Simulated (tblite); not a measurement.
# Molecular dynamics, with input and output: C5H14Si (part 1 of 2)

- system: C5H14Si, SMILES CCCCC[SiH3]
- method: GFN2-xTB Langevin dynamics, gas phase (tblite 0.8.0)

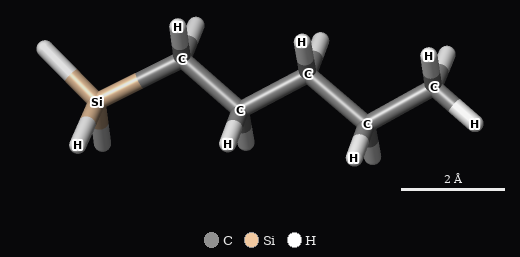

**Figure 1.** The structure as given in the input (stick view, seen at a tilt).

Input:
```
{"job": {"kind": "md", "xc": "GFN2-xTB", "basis": "xTB", "temperature": 300, "steps": 2000, "every": 50}, "charge": 0, "multiplicity": 1}
C     -3.265545    -0.106862     0.071082
C     -1.904814     0.532809     0.319487
C     -0.771147    -0.325126    -0.237228
C      0.605711     0.293137    -0.001665
C      1.725537    -0.578444    -0.564476
Si     3.458009     0.153763    -0.293639
H     -4.063810     0.513987     0.471350
H     -3.318803    -1.084131     0.546451
H     -3.434640    -0.237997    -0.995624
H     -1.874758     1.519807    -0.148251
H     -1.758462     0.672254     1.393110
H     -0.805706    -1.312648     0.230591
H     -0.922383    -0.465773    -1.310702
H      0.757307     0.434453     1.071399
H      0.641283     1.280620    -0.468667
H      1.667631    -1.567644    -0.104359
H      1.552305    -0.729825    -1.632476
H      3.546953     1.460167    -0.950188
H      4.455513    -0.752165    -0.866543
H      3.704671     0.310298     1.141859
```

The first line tells a small driver script what to run in tblite; the rest is the geometry in Å.

Run on 1 CPU thread, shared host.

Command:
```bash
OMP_NUM_THREADS=1 python <driver script> task.json out
```

What the program printed:
```
t/fs     T/K      E/eV
    0.0   246.4   -532.65418
   25.0   179.2   -532.25595
   50.0   186.8   -532.21084
   75.0   155.3   -532.05678
  100.0   225.3   -532.11697
  125.0   278.3   -532.05168
  150.0   363.4   -532.08081
  175.0   303.9   -531.85497
  200.0   356.4   -531.83611
  225.0   273.0   -531.74548
  250.0   287.2   -531.89336
  275.0   325.3   -531.99178
  300.0   354.2   -531.90057
  325.0   425.1   -531.93784
  350.0   362.2   -531.89928
  375.0   295.6   -531.78911
  400.0   284.1   -531.88152
  425.0   252.2   -531.85172
  450.0   277.3   -532.03525
  475.0   252.2   -532.03649
  500.0   292.9   -532.17149
  525.0   254.8   -532.09101
  550.0   254.6   -532.00027
  575.0   303.7   -532.12004
  600.0   328.5   -532.06936
  625.0   272.2   -532.05643
  650.0   277.4   -532.01736
  675.0   276.5   -531.84004
  700.0   285.7   -531.95551
  725.0   286.7   -531.87651
  750.0   293.6   -531.92639
  775.0   317.6   -531.98268
  800.0   255.8   -531.88224
  825.0   310.9   -532.07393
  850.0   303.3   -532.01495
  875.0   322.6   -531.81822
  900.0   348.6   -532.05119
  925.0   296.8   -532.10654
  950.0   252.5   -532.07632
  975.0   230.9   -532.05796
 1000.0   196.6   -531.91060
```

Trajectory as extended XYZ (Å, eV, eV/Å), 24 of the 41 frames kept, from step=0 to step=40:
```
20
Properties=species:S:1:pos:R:3:forces:R:3 step=0 time_fs=0.0 energy=-532.65418 temperature=246.4
C    -3.2655   -0.1069    0.0711    0.0016   0.0008  -0.0018
C    -1.9048    0.5328    0.3195    0.0071  -0.0037   0.0009
C    -0.7711   -0.3251   -0.2372    0.0028  -0.0041  -0.0040
C     0.6057    0.2931   -0.0017   -0.0022  -0.0016   0.0004
C     1.7255   -0.5784   -0.5645   -0.0051   0.0003   0.0004
Si    3.4580    0.1538   -0.2936    0.0008  -0.0012   0.0028
H    -4.0638    0.5140    0.4714    0.0060   0.0038   0.0034
H    -3.3188   -1.0841    0.5465   -0.0043   0.0030   0.0041
H    -3.4346   -0.2380   -0.9956   -0.0056   0.0028  -0.0033
H    -1.8748    1.5198   -0.1483   -0.0006  -0.0042  -0.0036
H    -1.7585    0.6723    1.3931    0.0007  -0.0014   0.0039
H    -0.8057   -1.3126    0.2306    0.0004  -0.0003   0.0040
H    -0.9224   -0.4658   -1.3107    0.0012   0.0014  -0.0067
H     0.7573    0.4345    1.0714   -0.0025  -0.0023  -0.0007
H     0.6413    1.2806   -0.4687   -0.0033  -0.0041  -0.0022
H     1.6676   -1.5676   -0.1044    0.0009   0.0006   0.0022
H     1.5523   -0.7298   -1.6325   -0.0006   0.0034  -0.0010
H     3.5470    1.4602   -0.9502    0.0000   0.0004   0.0063
H     4.4555   -0.7522   -0.8665    0.0029   0.0001  -0.0006
H     3.7047    0.3103    1.1419   -0.0002   0.0063  -0.0047
20
Properties=species:S:1:pos:R:3:forces:R:3 step=2 time_fs=50.0 energy=-532.21084 temperature=186.8
C    -3.3129   -0.2112    0.2186   -0.3687   1.2259  -0.7287
C    -2.0215    0.6083    0.4012   -0.2257   0.1958   0.5503
C    -0.8506   -0.1313   -0.2377    0.3688  -0.6471   0.9862
C     0.5258    0.3668    0.2375    0.6338  -1.6549  -0.4429
C     1.6318   -0.6102   -0.2837    0.3955   1.2455  -0.4680
Si    3.3905    0.1603   -0.4167   -0.2698  -0.6539  -0.1600
H    -4.2282    0.4118    0.2700    0.5325  -0.1477   0.4246
H    -3.4007   -1.0203    0.9224    0.1076  -0.2274   0.0177
H    -3.3247   -0.5530   -0.8179    0.0910  -0.4319   0.1818
H    -2.1177    1.6073   -0.0424   -0.1051  -0.2305  -0.1684
H    -1.8120    0.8155    1.4722   -0.1613  -0.4133  -0.4135
H    -0.9522   -1.2328   -0.0342    0.1621   0.8897   0.0269
H    -0.8677   -0.0173   -1.3083   -0.1530   0.0602  -0.4662
H     0.6780    0.4190    1.3075   -0.5124  -0.1657   0.3915
H     0.7006    1.3589   -0.1163    0.0652   0.6606  -0.5263
H     1.7572   -1.4755    0.3658   -0.4674  -0.0643  -0.1622
H     1.4456   -0.9360   -1.3254   -0.4462  -0.0448   0.6420
H     3.5715    1.5161   -0.8944   -0.1963   0.2060  -0.2372
H     3.9846   -0.8298   -1.3357    0.2641   0.2613   0.1154
H     3.9853    0.1441    0.8958    0.2852  -0.0634   0.4371
20
Properties=species:S:1:pos:R:3:forces:R:3 step=3 time_fs=75.0 energy=-532.05678 temperature=155.3
C    -3.3694   -0.1908    0.3033    0.7521   0.5708   0.5681
C    -2.0804    0.6186    0.4052    0.3740   0.7370   1.6885
C    -0.8617   -0.0911   -0.1488    0.6081  -0.8808   1.3810
C     0.4930    0.4416    0.3485    1.1386  -0.2860  -0.1959
C     1.5695   -0.5272   -0.2055    1.6187   0.7667  -0.2956
Si    3.3532    0.1937   -0.4561   -0.1147  -0.0885   0.6124
H    -4.2023    0.3368    0.7125   -0.4784   0.4930   0.2355
H    -3.3177   -1.1345    0.8024    0.3374  -0.5236   0.4537
H    -3.5392   -0.3838   -0.7047   -0.5150  -0.3313  -1.8001
H    -2.1768    1.6268   -0.0491   -0.1279  -0.5997   0.1151
H    -1.8623    0.7975    1.5123   -0.3046  -0.0968  -1.1287
H    -0.8828   -1.1639    0.1659   -0.1986   0.5796  -0.0892
H    -0.8035   -0.1104   -1.2145   -0.2733   0.2439  -0.7992
H     0.7178    0.4300    1.4366   -0.9680   0.0006  -0.4054
H     0.6851    1.4904    0.0384   -0.2605  -0.5777  -0.1591
H     1.7247   -1.3601    0.4686   -0.5112  -0.3587  -0.0396
H     1.4136   -0.8989   -1.2244   -0.7722  -0.0750   0.3339
H     3.1290    1.5164   -0.9641    0.0434   0.6479  -0.1541
H     4.0984   -0.5424   -1.4606    0.0198  -0.2682  -0.2143
H     4.2527    0.1968    0.7214   -0.3677   0.0469  -0.1070
20
Properties=species:S:1:pos:R:3:forces:R:3 step=5 time_fs=125.0 energy=-532.05168 temperature=278.3
C    -3.3402   -0.1258    0.3528   -1.1658  -0.0952  -1.0613
C    -2.0570    0.6492    0.7187   -0.3192  -1.6204  -1.5655
C    -0.9175   -0.2388    0.2007    0.6064   0.7667  -0.6248
C     0.4701    0.3879    0.4071    0.3554  -0.7640  -1.3528
C     1.5162   -0.5322   -0.2415    2.2691  -0.3697   0.8262
Si    3.2508    0.3388   -0.5243   -1.1959   0.1804  -0.8542
H    -4.2577    0.3831    0.7261    0.6105  -0.0960  -0.4771
H    -3.4115   -1.1461    0.7759    0.5138   0.5668  -0.0554
H    -3.4381   -0.2849   -0.8044    0.1884   0.5529   2.0440
H    -1.9930    1.5724    0.1538   -0.2851   0.3090   0.2223
H    -1.9803    0.8036    1.7758    0.0068   0.1720   0.4471
H    -0.8647   -1.1517    0.7658   -0.3457  -0.6266   0.0401
H    -1.0639   -0.4743   -0.8945    0.0258   0.2552   1.0969
H     0.6530    0.3759    1.4587    0.2315   0.6083   0.6826
H     0.6127    1.3869   -0.0605   -0.4945  -0.5075   0.5445
H     1.8184   -1.4525    0.3521   -0.8190   0.9591  -0.0656
H     1.2138   -0.9664   -1.1677   -0.5510   0.0805  -0.7562
H     3.0161    1.6022   -1.2837    0.0403  -0.2935   0.2568
H     4.0890   -0.4746   -1.4064    0.0377  -0.1146   0.1751
H     3.8433    0.6645    0.7403    0.2904   0.0366   0.4773
20
Properties=species:S:1:pos:R:3:forces:R:3 step=7 time_fs=175.0 energy=-531.85497 temperature=303.9
C    -3.4049    0.1401    0.5048   -0.9249   0.6686   2.2170
C    -1.9876    0.5044    0.9384    0.8339  -0.5271   0.9593
C    -0.8289   -0.5364    0.6322   -0.8827   1.2530   1.1703
C     0.4617    0.2177    0.3434    0.4663   0.7289   2.2854
C     1.5704   -0.5524   -0.3460   -1.7987  -1.5636  -0.9331
Si    3.1857    0.3735   -0.6095    0.5875  -0.5762   1.3177
H    -4.0964    0.9646    0.7730    0.5021   0.0703   0.0398
H    -3.9024   -0.6977    1.0155    0.8117  -0.1829  -0.2279
H    -3.5189    0.0639   -0.5236    0.1965  -0.5384  -1.8279
H    -1.7475    1.4585    0.4645    0.0291  -0.1151  -0.1283
H    -1.9142    0.7006    2.0378   -0.4224  -0.1347  -0.7000
H    -0.7506   -1.2573    1.4656    0.0905   0.3728  -0.3515
H    -1.0872   -1.0503   -0.2284   -0.6549  -1.2125  -1.7401
H     0.8732    0.4901    1.3909   -0.4047   0.0873  -1.4715
H     0.1586    1.1319   -0.1544    0.4468   0.1970  -0.2559
H     1.5610   -1.4821    0.2589    0.9489   0.3043  -0.2896
H     1.1933   -0.9533   -1.3615    0.4116   0.7458   1.0972
H     3.1267    1.3305   -1.6713   -0.0854   0.3994  -0.5108
H     4.1397   -0.7313   -0.9123   -0.0712   0.4652   0.0679
H     3.5158    1.1164    0.6776   -0.0799  -0.4422  -0.7177
20
Properties=species:S:1:pos:R:3:forces:R:3 step=9 time_fs=225.0 energy=-531.74548 temperature=273.0
C    -3.3642    0.0868    0.8266   -0.3453  -1.8418  -1.5729
C    -1.9577    0.4323    1.2355    0.7490   2.8550  -1.5990
C    -0.9063   -0.4041    0.5304   -0.9545  -0.9745  -1.5721
C     0.4594    0.2624    0.3994   -0.5871   1.1905  -1.7445
C     1.5678   -0.6584   -0.2311   -1.7608   1.6067   1.1938
Si    3.1083    0.3744   -0.6005   -0.3528  -0.1252  -0.6039
H    -4.2196    0.7616    0.9310    0.7140   0.0769   0.6371
H    -3.5817   -0.9057    1.2800   -0.2937   0.6810  -0.1416
H    -3.3418   -0.1277   -0.2959   -0.0508   0.3003   1.1825
H    -1.7024    1.5050    0.9457   -0.6139  -0.7508  -0.0883
H    -1.7451    0.4646    2.2580   -0.2185  -0.4796   1.8120
H    -0.8779   -1.3704    1.0190    0.4783  -0.2925   0.2985
H    -1.3469   -0.6506   -0.4915    0.7890   0.3455   0.7637
H     0.6223    0.7754    1.3335    0.9193  -0.3820   0.5183
H     0.3483    1.1330   -0.3172   -0.1746  -0.6930   0.4337
H     1.7539   -1.3033    0.5804    0.5901  -1.3603   0.6127
H     0.9960   -1.1747   -0.9941    0.6370  -0.1444  -0.3770
H     2.8647    1.0878   -1.8754    0.2108  -0.1739   0.2264
H     4.2378   -0.5305   -0.5304    0.3035  -0.1691  -0.2559
H     3.3385    1.3356    0.4545   -0.0388   0.3312   0.2764
20
Properties=species:S:1:pos:R:3:forces:R:3 step=10 time_fs=250.0 energy=-531.89336 temperature=287.2
C    -3.3282   -0.0440    0.9275    0.2100   0.0473   0.6787
C    -1.9138    0.4454    1.2547    0.2695   0.9913  -1.1851
C    -0.8545   -0.3052    0.4311   -2.3635  -0.7279  -0.5036
C     0.4814    0.3678    0.4107   -1.1050   0.4986  -2.4029
C     1.5454   -0.5979   -0.0303   -0.8798   0.1050   1.0130
Si    3.0524    0.3483   -0.5321    1.7665   0.0629   0.2106
H    -4.0787    0.5788    1.4105    0.0565  -0.2629   0.3775
H    -3.3835   -1.0848    1.2220   -0.3037  -0.0975   0.4653
H    -3.6199   -0.0589   -0.1045    0.4746   0.3680  -0.7515
H    -1.7846    1.5271    1.0602   -0.3954  -0.2594  -0.2050
H    -1.6338    0.3359    2.2799   -0.3538  -0.2753   0.8893
H    -0.8116   -1.2834    0.8980    0.4861  -0.4006   0.1150
H    -1.3644   -0.5129   -0.5443    0.9682   0.4015   0.1797
H     0.5836    0.7354    1.3566    0.9343   0.9908   2.6340
H     0.4624    1.2369   -0.2591   -0.2331   0.0040  -0.0895
H     1.5910   -1.2278    0.8511    0.7583  -0.7037  -0.2659
H     1.0384   -1.1033   -0.8241    0.3688  -0.8202  -0.6725
H     2.9230    0.8432   -1.8887   -0.1584   0.2019  -0.2420
H     4.2246   -0.6033   -0.5811   -0.4489   0.4873   0.1705
H     3.2736    1.5142    0.4030   -0.0510  -0.6111  -0.4157
20
Properties=species:S:1:pos:R:3:forces:R:3 step=12 time_fs=300.0 energy=-531.90057 temperature=354.2
C    -3.3712   -0.2492    1.2269   -0.3621   0.1029   0.0568
C    -2.0112    0.4636    1.2227    0.8752  -1.7515  -0.6595
C    -0.9787   -0.2904    0.3117    0.6043   0.9059   1.4288
C     0.4265    0.4018    0.4610    0.1544  -0.9301   0.9461
C     1.7059   -0.5312    0.2768   -0.7692   0.2578   1.9111
Si    3.2846    0.3466   -0.4010   -1.3919  -0.1367  -0.3970
H    -3.9135    0.0484    2.1602    0.2044  -0.3108  -0.9748
H    -3.3233   -1.3711    1.1804    0.2242   1.1357   0.1866
H    -3.9112    0.0898    0.3227   -0.0381  -0.2671   0.6387
H    -2.1019    1.4847    0.8824   -0.0660   0.2173   0.2250
H    -1.5272    0.3690    2.1942   -0.3987   0.5011   0.2581
H    -0.9817   -1.3133    0.6546    0.4258  -0.3953   0.3372
H    -1.2922   -0.3467   -0.6962   -0.2435   0.3497  -1.1542
H     0.4763    0.8915    1.4935    0.0237  -0.7600  -1.2102
H     0.4837    1.2080   -0.2280   -0.0554   0.6612  -0.7433
H     1.9319   -0.8053    1.3912   -0.1194  -0.2098  -1.9737
H     1.4488   -1.4505   -0.2983    0.1718   0.6951   0.5521
H     3.0557    0.9091   -1.7374   -0.0622  -0.1556  -0.0752
H     4.3730   -0.5733   -0.4401    0.5751  -0.5039   0.0273
H     3.5472    1.4907    0.4072    0.2473   0.5940   0.6200
20
Properties=species:S:1:pos:R:3:forces:R:3 step=14 time_fs=350.0 energy=-531.89928 temperature=362.2
C    -3.1617   -0.5718    1.2217    0.2659   1.2864   0.4735
C    -1.9459    0.3321    1.2693    0.6122   0.0333  -1.5650
C    -0.7669   -0.2612    0.5239   -0.9831  -0.6122  -0.9889
C     0.5146    0.4684    0.6765    1.9149  -0.2970   0.9325
C     1.5915   -0.5199    0.2443    0.9961  -0.2004  -1.6619
Si    3.2428    0.3184   -0.1852    0.0406   1.3944  -0.2228
H    -3.8614   -0.0330    1.8407   -1.0099  -0.0015  -0.3542
H    -2.9297   -1.4358    1.7914    0.1270  -1.1775  -0.0669
H    -3.4782   -0.7502    0.1942   -0.1225  -0.1121   0.4644
H    -2.0903    1.2613    0.7299   -0.6340   0.4599   0.1694
H    -1.6488    0.5721    2.2549    0.1138   0.0931   1.1985
H    -0.5823   -1.3043    0.7982   -0.3345  -0.0052   0.1565
H    -1.0381   -0.2438   -0.5667    0.2334  -0.2782   0.7186
H     0.8000    0.6834    1.7745   -0.8225   0.3136  -1.5943
H     0.6045    1.3236   -0.0056   -0.2775   0.1669   0.7336
H     1.8151   -1.2656    0.9593    0.0202  -0.5600   1.3945
H     1.2750   -1.1842   -0.5980   -0.0436   0.8862   0.0499
H     3.1354    1.2084   -1.4108   -0.0575  -0.5659   0.5801
H     4.3348   -0.5992   -0.3412    0.3027  -0.5321  -0.1841
H     3.7175    1.2381    0.8974   -0.3416  -0.2916  -0.2334
20
Properties=species:S:1:pos:R:3:forces:R:3 step=16 time_fs=400.0 energy=-531.88152 temperature=284.1
C    -3.1833   -0.8714    1.2219    0.4266   1.2622   0.8024
C    -2.0905    0.2061    1.2832    1.7859  -0.3191   0.6437
C    -0.7898   -0.4182    0.6212   -0.1153   1.3492   2.1574
C     0.5532    0.3930    0.6927   -1.3202  -1.2688  -1.5283
C     1.6439   -0.4808    0.1642    1.4657  -2.0872   0.0688
Si    3.3499    0.3368    0.0163    0.9448  -0.0927   0.5480
H    -4.1603   -0.3933    1.3249    0.0867  -0.3578   0.2569
H    -3.0055   -1.6530    1.9781   -0.2656   0.3632  -0.5429
H    -3.0679   -1.2003    0.2265   -0.4287  -1.0848  -0.9077
H    -2.3464    1.0860    0.7105   -0.2848   0.2093  -0.0363
H    -1.8451    0.5215    2.3315   -0.2900  -0.2499  -0.8116
H    -0.6578   -1.3714    1.1251    0.2581  -0.1847  -0.0620
H    -1.0150   -0.5666   -0.3947   -0.1733  -0.3442  -1.2954
H     0.8690    0.6849    1.6424   -0.1983   0.7536   1.6073
H     0.5174    1.2143   -0.0198   -0.3250   0.4415   0.3650
H     1.7948   -1.4848    0.6536   -0.2704   1.0249   0.8499
H     1.3716   -0.9221   -0.7702   -0.3218   0.4066  -1.3793
H     3.3156    1.1901   -1.1583    0.0809   0.0797  -0.2744
H     4.4266   -0.7396   -0.0402   -0.6673   0.5971  -0.0841
H     3.7729    1.2517    1.1418   -0.3882  -0.4981  -0.3775
20
Properties=species:S:1:pos:R:3:forces:R:3 step=17 time_fs=425.0 energy=-531.85172 temperature=252.2
C    -3.2604   -0.8749    1.2365    0.2183   1.0057  -1.3409
C    -2.0221    0.0266    1.2070    0.9557   0.3075   1.5725
C    -0.7658   -0.5869    0.5652   -0.8245   1.0351   0.9290
C     0.3974    0.4336    0.7152    1.0899  -2.2259   0.0900
C     1.6416   -0.3859    0.2844    1.2898  -0.7487   0.8284
Si    3.4088    0.3788    0.0709   -1.0992   0.5413  -0.4277
H    -4.0775   -0.1513    1.3701   -0.1204  -0.8960   0.7287
H    -3.1120   -1.6709    1.9717   -0.5837   0.3672  -0.3087
H    -3.4393   -1.2690    0.2105    0.2602  -0.1699   0.7431
H    -2.2198    1.0172    0.7803   -0.1599  -0.3225  -0.1199
H    -1.7000    0.2301    2.2991   -0.6416  -0.1546  -1.3427
H    -0.6431   -1.5280    1.0986    0.6610  -0.0030  -0.0111
H    -0.9343   -0.8283   -0.4792    0.0324   0.1623  -0.1975
H     0.6427    0.7260    1.7460   -0.7573   0.0867  -0.2074
H     0.1934    1.2981    0.0986    0.2140   0.0721  -0.0984
H     1.8191   -1.3031    0.9658   -0.4695   1.5247  -0.1961
H     1.4336   -0.9242   -0.6004   -0.4247  -0.2152  -1.4576
H     3.6387    1.1299   -1.1946   -0.3081  -0.0588   0.3550
H     4.4283   -0.6197    0.0094    0.4315  -0.6724   0.1343
H     3.5445    1.2170    1.2341    0.2361   0.3643   0.3271
20
Properties=species:S:1:pos:R:3:forces:R:3 step=19 time_fs=475.0 energy=-532.03649 temperature=252.2
C    -3.2386   -0.8050    1.0984    1.7045   1.1954  -0.0877
C    -1.9994    0.1317    1.0925   -0.0555  -0.8099  -1.2185
C    -0.7356   -0.6416    0.6489   -1.1067  -0.5685  -0.2191
C     0.5190    0.1820    0.6661    1.4928  -0.0849  -1.0972
C     1.8726   -0.6450    0.4383   -1.4163   0.6496  -0.2268
Si    3.3490    0.5329    0.1790    1.2068  -0.0034   1.0279
H    -3.9874   -0.3118    1.6633   -0.7808   0.0365   0.6156
H    -2.8792   -1.7135    1.5385   -0.4805  -0.5555   0.1559
H    -3.5761   -0.9149    0.1040   -0.3894  -0.5396  -0.9381
H    -2.1486    1.0149    0.4821   -0.1484   0.1091  -0.1784
H    -1.8697    0.4231    2.0934    0.4188   0.6470   1.3170
H    -0.7143   -1.4498    1.3674    0.6705  -0.3708   0.3560
H    -0.9048   -1.1589   -0.3147    0.0862   0.5645   0.0921
H     0.5665    0.7180    1.5818    0.2496   0.2147   1.1379
H     0.4818    1.0030   -0.0779   -0.1424  -0.5912  -0.1258
H     2.1289   -1.1860    1.3461   -0.3453  -0.2771   0.0535
H     1.6476   -1.3890   -0.3680    0.5135   0.6615   0.5706
H     3.5667    1.0949   -1.1187   -0.2146   0.1487  -0.7067
H     4.7053   -0.0927    0.5284   -0.9039   0.0440  -0.2191
H     3.3752    1.6989    1.1310   -0.3588  -0.4700  -0.3091
```

The tblite run behind this (20 atoms in its input) took 39 s of wall time on one thread of Intel Xeon at 2.5 GHz, with a peak memory of 0.18 GiB. The machine was shared with other jobs, which can slow a run.
